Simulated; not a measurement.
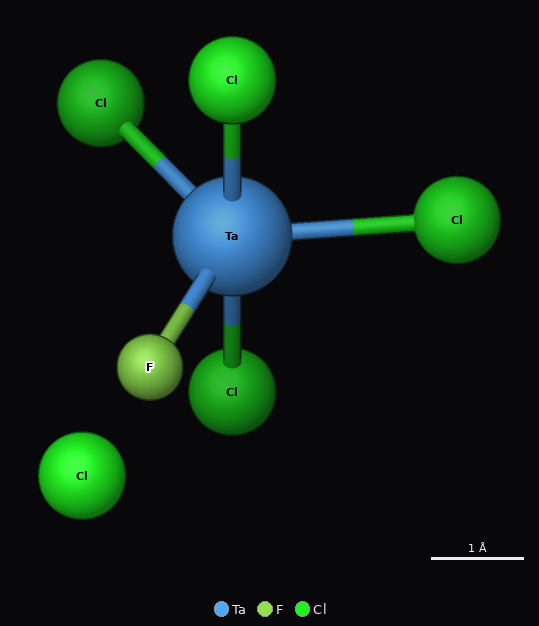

*The starting structure (ball-and-stick view, seen at an oblique angle). Sticks mark near contacts.*

Bond lengths as drawn: Cl–Ta 2.47 Å and F–Ta 2.18 Å.

**Run report: TaCl$_{5}$F, geometry relaxation**

System: TaCl$_{5}$F, multiplicity 2.
Method: UKS PBE/def2-SVP.

The input holds or restrains some coordinates. It belongs to a series of runs on one base structure; here: pulled along the bonds that form and break, towards end B.

**Input file**
```yaml
crystal:
  periodic: [false, false, false]
  atoms:
    - { symbol: Ta, position_ang: [0.0, 0.0, 0.0] }
    - { symbol: F, position_ang: [2.18, 0.0, 0.0] }
    - { symbol: Cl, position_ang: [0.0, 0.0, 2.47] }
    - { symbol: Cl, position_ang: [0.0, 0.0, -2.47] }
    - { symbol: Cl, position_ang: [-1.235, 2.139, 0.0] }
    - { symbol: Cl, position_ang: [-1.235, -2.139, 0.0] }
    - { symbol: Cl, position_ang: [3.98, 0.0, 0.0] }
magnetization:
  spin_polarized: true
  initial_magnetization: 1
basis:
  gaussian: { orbitals: def2-SVP }
hamiltonian:
  xc: pbe
relax:
  f_tol: 0.15
  max_steps: 25
  restrain:
    - { distance: [1, 6], at: 1.5, k: 30.0 }
    - { distance: [0, 1], at: 3.13, k: 30.0 }
output:
  orbitals: {}
```

Run on 4 threads of Arm Neoverse V1, 24 GiB of memory available, shared host.

Launched with:
```bash
dft run input.yaml --threads 4 --pin off --max-ram 5120MiB --backend cpu --events-out ev --progress --plain --runs-dir out
```

**Log**
```
The last accepted step is kept in [file] (removed where the run ends without a failure and the disk answers)
Engine: dft, aarch64-unknown-linux-gnu
Functional definition: PBE
  parameter kappa = 0.804
  parameter beta = 0.06672455060314922
  exchange = pbe_x(kappa = kappa, mu = beta*pi^2/3)
  correlation = pbe_c(beta = beta)
1427 factors; their error is unknown
mean field evaluation 1: about -66831.7878 eV, gradient 3.1e1 eV
mean field evaluation 2: about -66498.8971 eV, gradient 2.0e2 eV
mean field evaluation 4: about -66832.4021 eV, gradient 2.7e1 eV
mean field evaluation 8: about -66837.2245 eV, gradient 7.7e-1 eV
mean field evaluation 16: about -66837.1363 eV, gradient 1.0e-3 eV
mean field evaluation 32: about -66835.3206 eV, gradient 4.3e-2 eV
mean field evaluation 64: about -66835.1261 eV, gradient 1.1e-4 eV
mean field evaluation 96: about -66836.0448 eV, gradient 3.9e0 eV
mean field evaluation 128: about -66832.9058 eV, gradient 6.1e0 eV
mean field evaluation 160: about -66834.1798 eV, gradient 2.7e0 eV
mean field -66837.13625925 eV, -2456.2194536894 hartree, gradient 5.4e-5 eV, S^2 0.753236; 14 other end points of the search recorded, 0 dependent functions left out
the calculation of the forces begins
reference -66837.13631972 eV, -2456.2194559117 hartree; 54, 53 occupied and 82, 83 virtual orbitals, 1427 factors
relax step   1: F+E_penalty+E_count = -66837.13625925 eV  Δ(F+E_penalty+E_count) = +0.000e0 eV  max|allowed force component| = 6.509e0 eV/Å  E_restraint = 14.88750000 eV  max|allowed force component, restraints' pulls added| = 3.099e1 eV/Å  Δτ_max = 0.0000 Å  (512 SCF iters, accepted)
  distance F 1 - Cl 6 = 1.8000 Å
  distance Ta 0 - F 1 = 2.1800 Å
these checks for a lower state are left out or cut short: starts, cluster_reference, orbital_swaps, neighbouring_geometries, increment
1427 factors; their error is unknown
mean field -66836.74032182 eV, -2456.2049032571 hartree, gradient 1.6e-5 eV, S^2 0.755526; 0 other end points of the search recorded, 0 dependent functions left out
the calculation of the forces begins
reference -66836.74038317 eV, -2456.2049055118 hartree; 54, 53 occupied and 82, 83 virtual orbitals, 1427 factors
relax step   2: F+E_penalty+E_count = -66836.74032182 eV  Δ(F+E_penalty+E_count) = +3.959e-1 eV  max|allowed force component| = 4.364e0 eV/Å  E_restraint = 6.32513020 eV  max|allowed force component, restraints' pulls added| = 2.015e1 eV/Å  Δτ_max = 0.1943 Å  (48 SCF iters, accepted)
  distance F 1 - Cl 6 = 1.6992 Å
  distance Ta 0 - F 1 = 2.5119 Å
these checks for a lower state are left out or cut short: starts, cluster_reference, orbital_swaps, neighbouring_geometries, increment
1427 factors; their error is unknown
mean field -66836.21286677 eV, -2456.1855196414 hartree, gradient 1.9e-5 eV, S^2 0.754751; 0 other end points of the search recorded, 0 dependent functions left out
the calculation of the forces begins
reference -66836.21292806 eV, -2456.1855218940 hartree; 54, 53 occupied and 82, 83 virtual orbitals, 1427 factors
relax step   3: F+E_penalty+E_count = -66836.21286677 eV  Δ(F+E_penalty+E_count) = +5.275e-1 eV  max|allowed force component| = 5.297e0 eV/Å  E_restraint = 1.02202102 eV  max|allowed force component, restraints' pulls added| = 7.151e0 eV/Å  Δτ_max = 0.1927 Å  (46 SCF iters, accepted)
  distance F 1 - Cl 6 = 1.5591 Å
  distance Ta 0 - F 1 = 2.8758 Å
these checks for a lower state are left out or cut short: starts, cluster_reference, orbital_swaps, neighbouring_geometries, increment
1427 factors; their error is unknown
mean field evaluation 192: about -66836.7174 eV, gradient 1.7e-5 eV
mean field -66836.71743330 eV, -2456.2040621197 hartree, gradient 1.7e-5 eV, S^2 0.753655; 0 other end points of the search recorded, 0 dependent functions left out
the calculation of the forces begins
reference -66836.71749484 eV, -2456.2040643811 hartree; 54, 53 occupied and 82, 83 virtual orbitals, 1427 factors
relax step   4: F+E_penalty+E_count = -66836.71743330 eV  Δ(F+E_penalty+E_count) = -5.046e-1 eV  max|allowed force component| = 3.052e0 eV/Å  E_restraint = 0.16652164 eV  max|allowed force component, restraints' pulls added| = 2.461e-1 eV/Å  Δτ_max = 0.1945 Å  (46 SCF iters, accepted)
  distance F 1 - Cl 6 = 1.6054 Å
  distance Ta 0 - F 1 = 3.1296 Å
these checks for a lower state are left out or cut short: starts, cluster_reference, orbital_swaps, neighbouring_geometries, increment
1427 factors; their error is unknown
mean field -66836.80757776 eV, -2456.2073748672 hartree, gradient 1.9e-5 eV, S^2 0.753244; 0 other end points of the search recorded, 0 dependent functions left out
the calculation of the forces begins
reference -66836.80763888 eV, -2456.2073771136 hartree; 54, 53 occupied and 82, 83 virtual orbitals, 1427 factors
relax step   5: F+E_penalty+E_count = -66836.80757776 eV  Δ(F+E_penalty+E_count) = -9.014e-2 eV  max|allowed force component| = 3.103e0 eV/Å  E_restraint = 0.15794432 eV  max|allowed force component, restraints' pulls added| = 2.420e-1 eV/Å  Δτ_max = 0.1949 Å  (39 SCF iters, accepted)
  distance F 1 - Cl 6 = 1.6026 Å
  distance Ta 0 - F 1 = 3.1290 Å
these checks for a lower state are left out or cut short: starts, cluster_reference, orbital_swaps, neighbouring_geometries, increment
1427 factors; their error is unknown
mean field -66836.82183443 eV, -2456.2078987903 hartree, gradient 2.0e-5 eV, S^2 0.753036; 0 other end points of the search recorded, 0 dependent functions left out
the calculation of the forces begins
reference -66836.82189547 eV, -2456.2079010335 hartree; 54, 53 occupied and 82, 83 virtual orbitals, 1427 factors
relax step   6: F+E_penalty+E_count = -66836.82183443 eV  Δ(F+E_penalty+E_count) = -1.426e-2 eV  max|allowed force component| = 3.167e0 eV/Å  E_restraint = 0.15837950 eV  max|allowed force component, restraints' pulls added| = 5.302e-2 eV/Å  Δτ_max = 0.0911 Å  (40 SCF iters, accepted)
  distance F 1 - Cl 6 = 1.6027 Å
  distance Ta 0 - F 1 = 3.1285 Å
1427 factors; their error is unknown
mean field evaluation 224: about -66836.8218 eV, gradient 1.3e-1 eV
mean field evaluation 256: about -66835.6919 eV, gradient 1.9e-3 eV
mean field evaluation 288: about -66836.2453 eV, gradient 1.6e0 eV
```

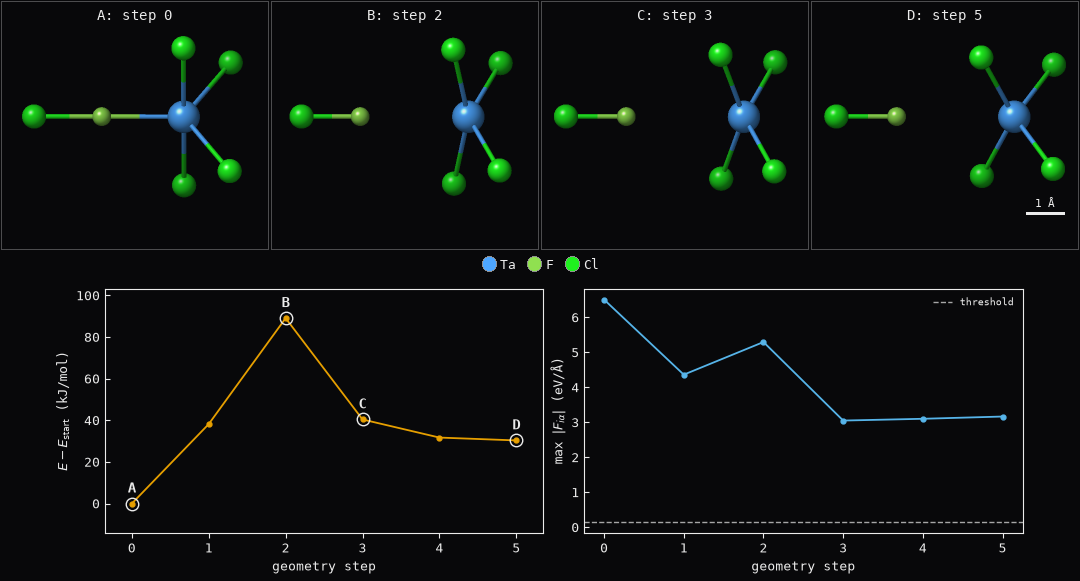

*Frames of the restrained relaxation (ball-and-stick view, seen at a tilt) above the curves, on which the letters mark them (the first geometry is step 0 here and step 1 in the log).*

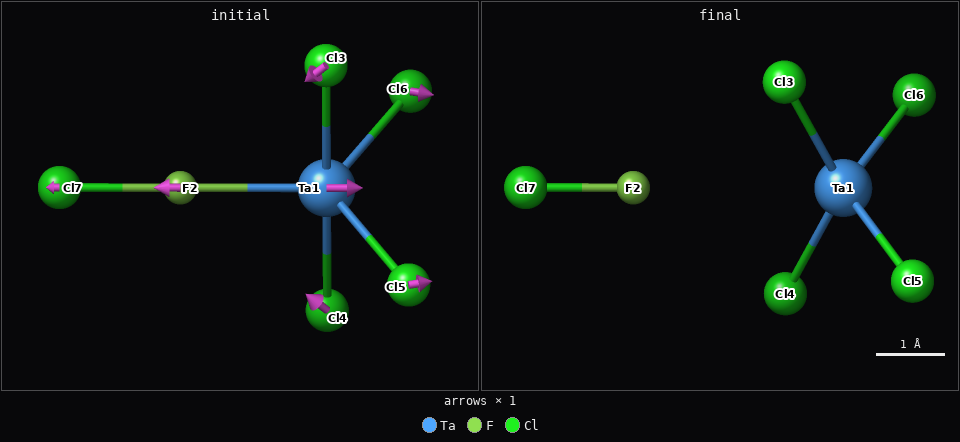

*Before (left) and after (right) the restrained relaxation, at one scale (ball-and-stick view, seen at a tilt). The pink arrows give the displacements, at true length.*

Over 5 geometry steps the energy rises by 30.3 kJ/mol. The largest force component goes from 6.5 to 3.2 eV/Å. The atom that moves furthest after the best rigid fit is Ta1 (0.55 Å). Largest moves by element: Ta 0.55 Å, Cl 0.47 Å, F 0.40 Å. Among the contacts that change: Ta1–F2 2.180 → 3.129 Å, F2–Cl7 1.800 → 1.603 Å, Ta1–Cl5 2.470 → 2.304 Å, Ta1–Cl3 2.470 → 2.305 Å. Bonds break: Ta1–F2 (2.18 → 3.13 Å). Among the angles that change: Cl3–Ta1–Cl4 180.0° → 135.7°, Cl3–Ta1–Cl5 90.0° → 99.9°, Cl5–Ta1–Cl6 120.0° → 126.1°. (Atoms are counted from 1 in the order of the input.)

```
mean field -66836.82183443 eV, -2456.2078987903 hartree, gradient 2.0e-5 eV, S^2 0.753036; 9 other end points of the search recorded, 0 dependent functions left out
the calculation of the forces begins
reference -66836.82189547 eV, -2456.2079010335 hartree; 54, 53 occupied and 82, 83 virtual orbitals, 1427 factors
Total energy: -66836.82189547 eV, -2456.2079010335 hartree
Atom 0 at    -0.545842     0.000000    -0.000000 Å, force     0.041050     0.000000    -0.000000 eV/Å
Atom 1 at     2.582701    -0.000000     0.000000 Å, force    -3.167211    -0.000000    -0.000000 eV/Å
Atom 2 at     0.324065     0.000000     2.134724 Å, force    -0.028644    -0.000000     0.004367 eV/Å
Atom 3 at     0.324065     0.000000    -2.134724 Å, force    -0.028644    -0.000000    -0.004367 eV/Å
Atom 4 at    -1.590217     2.053510    -0.000000 Å, force     0.024324    -0.053015    -0.000000 eV/Å
Atom 5 at    -1.590217    -2.053510    -0.000000 Å, force     0.024324     0.053015    -0.000000 eV/Å
Atom 6 at     4.185445     0.000000    -0.000000 Å, force     3.134802     0.000000     0.000000 eV/Å
Dipole moment:     0.130223     0.000000    -0.000000 e Å
```

**Trajectory as extended XYZ (Å, eV, eV/Å), 6 frames, from step=1 to step=6**
```
7
Properties=species:S:1:pos:R:3:forces:R:3 step=1 energy=-66837.13626
Ta    0.0000    0.0000    0.0000   -0.6099   0.0000   0.0000
F     2.1800    0.0000    0.0000   -6.5088   0.0000   0.0000
Cl    0.0000    0.0000    2.4700    0.2075   0.0000  -1.9525
Cl    0.0000    0.0000   -2.4700    0.2075   0.0000   1.9525
Cl   -1.2350    2.1390    0.0000    1.1689  -2.0175   0.0000
Cl   -1.2350   -2.1390    0.0000    1.1689   2.0175   0.0000
Cl    3.9800    0.0000    0.0000    4.3660   0.0000   0.0000
7
Properties=species:S:1:pos:R:3:forces:R:3 step=2 energy=-66836.74032
Ta   -0.1943    0.0000    0.0000   -0.0538   0.0000   0.0000
F     2.3176    0.0000    0.0000   -4.3643   0.0000   0.0000
Cl    0.0011    0.0000    2.4463    0.1362   0.0000  -1.7566
Cl    0.0011    0.0000   -2.4463    0.1362   0.0000   1.7566
Cl   -1.2261    2.1208    0.0000    0.4232  -1.0442   0.0000
Cl   -1.2261   -2.1208    0.0000    0.4232   1.0442   0.0000
Cl    4.0168    0.0000    0.0000    3.2993   0.0000   0.0000
7
Properties=species:S:1:pos:R:3:forces:R:3 step=3 energy=-66836.21287
Ta   -0.3871    0.0000    0.0000    0.4757   0.0000   0.0000
F     2.4887    0.0000    0.0000   -5.2967   0.0000   0.0000
Cl    0.0029    0.0000    2.4108    0.0447   0.0000  -1.5610
Cl    0.0029    0.0000   -2.4108    0.0447   0.0000   1.5610
Cl   -1.2326    2.1174    0.0000   -0.2229   0.2193   0.0000
Cl   -1.2326   -2.1174    0.0000   -0.2229  -0.2193   0.0000
Cl    4.0478    0.0000    0.0000    5.1774   0.0000   0.0000
7
Properties=species:S:1:pos:R:3:forces:R:3 step=4 energy=-66836.71743
Ta   -0.5377    0.0000    0.0000    0.0763   0.0000   0.0000
F     2.5919    0.0000    0.0000   -3.0520   0.0000   0.0000
Cl    0.0765    0.0000    2.2308    0.2265   0.0000  -0.0873
Cl    0.0765    0.0000   -2.2308    0.2265   0.0000   0.0873
Cl   -1.3572    2.1502    0.0000   -0.1960   0.0036   0.0000
Cl   -1.3572   -2.1502    0.0000   -0.1960  -0.0036   0.0000
Cl    4.1972    0.0000    0.0000    2.9147   0.0000   0.0000
7
Properties=species:S:1:pos:R:3:forces:R:3 step=5 energy=-66836.80758
Ta   -0.5559    0.0000    0.0000    0.1530   0.0000   0.0000
F     2.5731    0.0000    0.0000   -3.1029   0.0000   0.0000
Cl    0.2620    0.0000    2.1710   -0.0465   0.0000  -0.2420
Cl    0.2620    0.0000   -2.1710   -0.0465   0.0000   0.2420
Cl   -1.5135    2.1027    0.0000   -0.0012  -0.1774   0.0000
Cl   -1.5135   -2.1027    0.0000   -0.0012   0.1774   0.0000
Cl    4.1757    0.0000    0.0000    3.0453   0.0000   0.0000
7
Properties=species:S:1:pos:R:3:forces:R:3 step=6 energy=-66836.82183
Ta   -0.5458    0.0000    0.0000    0.0411   0.0000   0.0000
F     2.5827    0.0000    0.0000   -3.1672   0.0000   0.0000
Cl    0.3241    0.0000    2.1347   -0.0286   0.0000   0.0044
Cl    0.3241    0.0000   -2.1347   -0.0286   0.0000  -0.0044
Cl   -1.5902    2.0535    0.0000    0.0243  -0.0530   0.0000
Cl   -1.5902   -2.0535    0.0000    0.0243   0.0530   0.0000
Cl    4.1854    0.0000    0.0000    3.1348   0.0000   0.0000
```

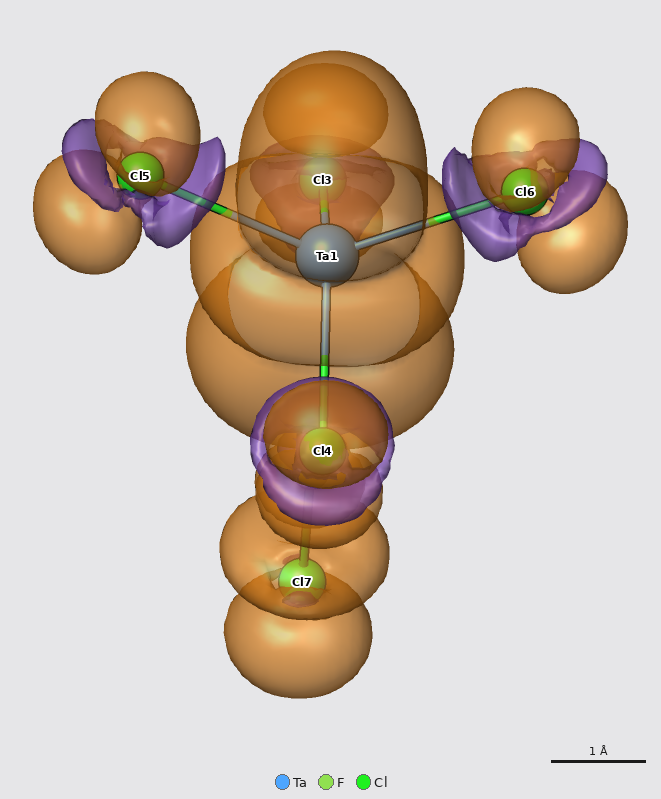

*Isosurfaces of the spin density at +0.004 (orange) and −0.004 e/Å³ (purple), seen at an oblique angle.*

The unpaired spin (1 electron) lies mostly on Ta1 (about 0.8), in electrons by Hirshfeld's partition.

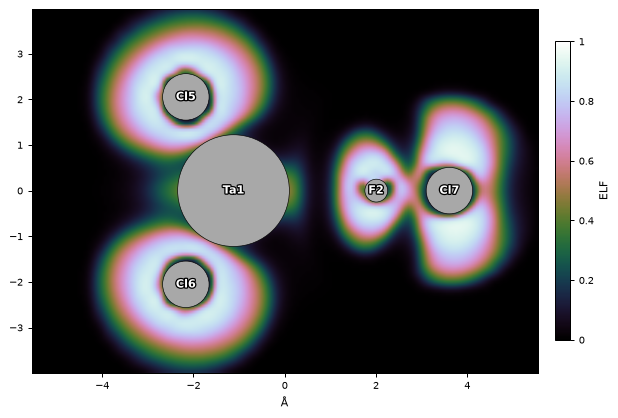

*Electron localisation function on the plane of atoms Cl5, Ta1 and Cl6. Grey discs, where drawn, cover atomic cores.*

Atoms in the plane: Ta, F and Cl. Ta1···F2 (3.13 Å): the ELF is only about 0.05 between them. Ta–Cl (2.30 Å): the ELF peaks at about 0.85 in the valence shell of Cl, 0.8 Å from its nucleus, and is about 0.40 at the midpoint.

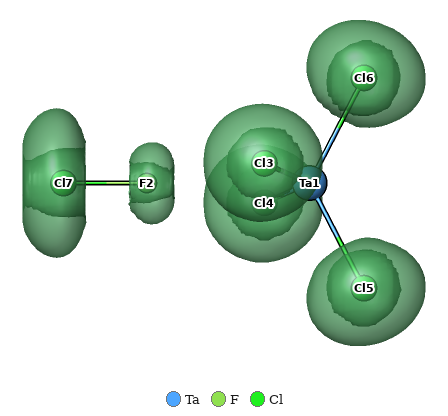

*Isosurface of the electron localisation function at 0.8 (green), seen from the side. Only the valence region is drawn (cores and ρ < 0.01 e/Å³ removed).*

Along the contacts the grid gives the following. Ta1···F2 (3.13 Å): the ELF is only about 0.05 between them. Cl–F (1.60 Å): the ELF peaks at about 0.80 between the atoms, which marks a shared electron pair.

**Key numbers**

```json
{"quantity": "outcome", "value": "converged under the restraints of the input"}
{"quantity": "total energy", "value": "−66836.8219 eV"}
{"quantity": "mean-field energy", "value": "−66836.8219 eV"}
{"quantity": "⟨S²⟩", "value": "0.753"}
{"quantity": "largest force (length of the vector) at the end, held atoms and coordinates included", "value": "3.167 eV/Å"}
{"quantity": "wall time", "value": "84 s (CPU time 5.4 min)"}
{"quantity": "peak memory", "value": "0.42 GiB"}
```
